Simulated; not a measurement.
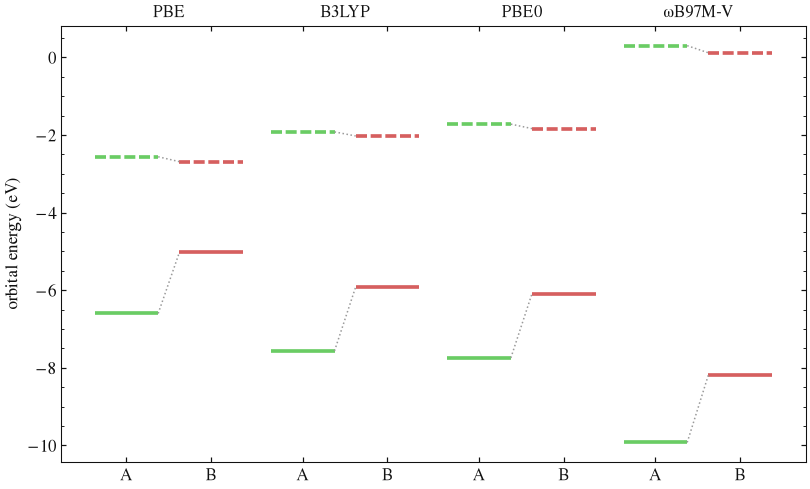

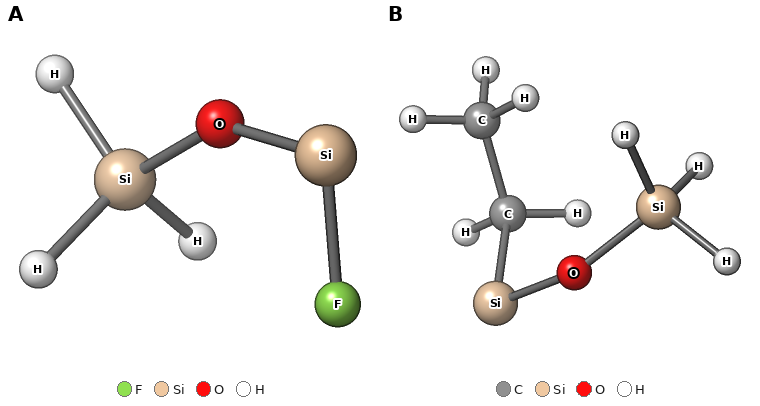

One change: A, Si₂H₃OF (SMILES F[Si]O[SiH3]), becomes B, C₂H₈OSi₂ (SMILES CC[Si]O[SiH3]). F on Si is replaced by C₂H₅. HOMO (solid) and LUMO (dashed) computed in def2-TZVPP at PBE0-D4/def2-TZVP geometries, both minima by their frequencies, gas phase. Empty levels above zero depend strongly on the basis.

Question: What does the change do to HOMO and LUMO?

Answer: PBE: the HOMO rises by 1.57 eV, the LUMO falls by 0.13 eV, and the separation goes from 4.04 to 2.34 eV. B3LYP: the HOMO rises by 1.65 eV, the LUMO falls by 0.11 eV, and the separation goes from 5.64 to 3.89 eV. PBE0: the HOMO rises by 1.66 eV, the LUMO falls by 0.12 eV, and the separation goes from 6.02 to 4.25 eV. ωB97M-V: the HOMO rises by 1.74 eV, the LUMO falls by 0.18 eV, and the separation goes from 10.22 to 8.30 eV.

Question: Do the functionals agree on the effect?

Answer: They agree on the direction for both levels; the HOMO shift lies between 1.57 and 1.74 eV and the LUMO shift between −0.18 and −0.11 eV, while the separations themselves differ by up to 6.2 eV between functionals.

Note: one conformer of each flexible molecule.
